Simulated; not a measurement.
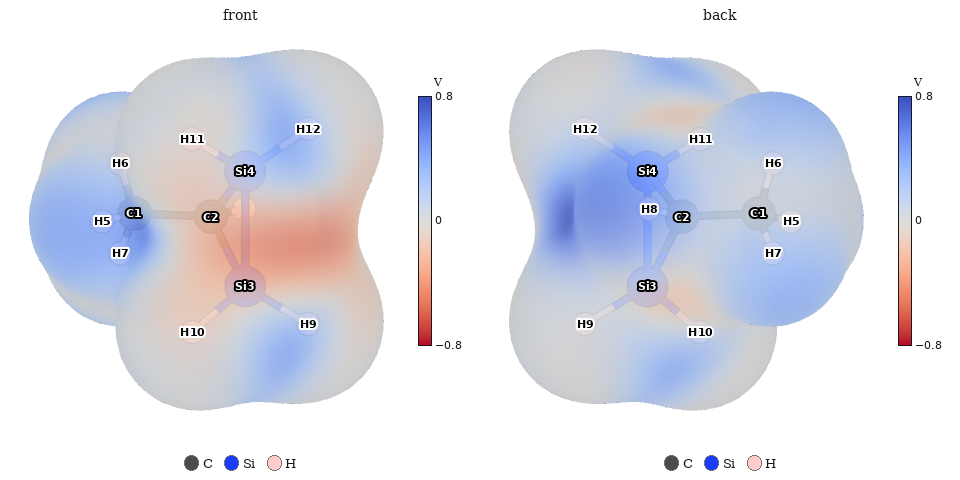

The picture shows: C2H8Si2. The electrostatic potential painted on the density surface at 0.001 e/bohr³, seen from the front and from behind; red is negative and blue positive.

The calculation used an electronic-structure code, RKS B3LYP-D4/6-31G*.

The calculation's input:

```
crystal:
  periodic: [false, false, false]
  atoms:
    - { symbol: C, position_ang: [-0.7679, 1.0407, -0.6051] }
    - { symbol: C, position_ang: [-0.3969, 0.0186, 0.3333] }
    - { symbol: Si, position_ang: [1.314, -0.0499, 0.8719] }
    - { symbol: Si, position_ang: [0.2602, -1.5746, -0.3175] }
    - { symbol: H, position_ang: [-0.126, 1.2168, -1.4775] }
    - { symbol: H, position_ang: [-1.8053, 0.8712, -1.0325] }
    - { symbol: H, position_ang: [-0.8759, 2.0501, -0.0945] }
    - { symbol: H, position_ang: [-1.0775, -0.0424, 1.1304] }
    - { symbol: H, position_ang: [1.4619, -0.1935, 2.4009] }
    - { symbol: H, position_ang: [2.2164, 0.9212, 0.1932] }
    - { symbol: H, position_ang: [0.3037, -1.5911, -1.7734] }
    - { symbol: H, position_ang: [-0.4298, -2.7224, 0.4046] }
basis:
  gaussian: { orbitals: "6-31G*" }
hamiltonian:
  xc: b3lyp
  dispersion: d4
relax:
  f_tol: 0.02
  max_steps: 40
scf:
  lower_state_search: "off"
output:
  orbitals: {}
```

Command:

```sh
dft run input.yaml --threads 1 --pin off --max-ram 2048MiB --backend cpu --events-out ev --progress --plain --runs-dir out
```

The fields are those of the relaxed geometry.

Question: Where is the surface potential most negative and most positive?

Answer: The most negative region (about −0.4 V, or −9 kcal/mol for a unit charge) lies over H11, the most positive (about +0.6 V, or +14 kcal/mol for a unit charge) over Si3 and Si4.

Timing: the B3LYP-D4/6-31G* relaxation behind this (12 atoms in its input) took 18 s of wall time on one thread of Arm Neoverse V1, with a peak memory of 0.15 GiB. The host was shared, and the program was a development build.
